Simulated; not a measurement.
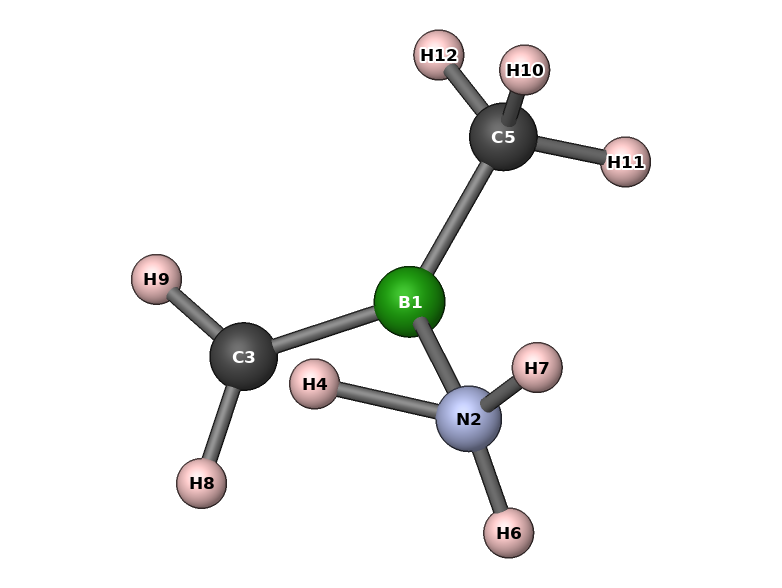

The questions are on Mulliken charges. Geometry: start. Method: RKS PBE0-D4/def2-SVP.

Which atom carries the highest charge (most positive or least negative)?

H4 (0.20 e).

And the lowest?

N2 (−0.21 e).

Give the Mulliken charges atom by atom.

```
atom  value (e)
  B1      −0.18
  N2      −0.21
  C3      −0.20
  H4       0.20
  C5      −0.13
  H6       0.15
  H7       0.14
  H8       0.03
  H9       0.05
 H10       0.04
 H11       0.05
 H12       0.06
```

Mulliken values depend strongly on the basis set and can even reverse the polarity of a bond.

Timing: the PBE0-D4/def2-SVP run behind this (12 atoms in its input) took 2.1 min (wall time) on 4 threads of Intel Xeon at 2.5 GHz. The host was shared, so the time is rough. The program was a development build.
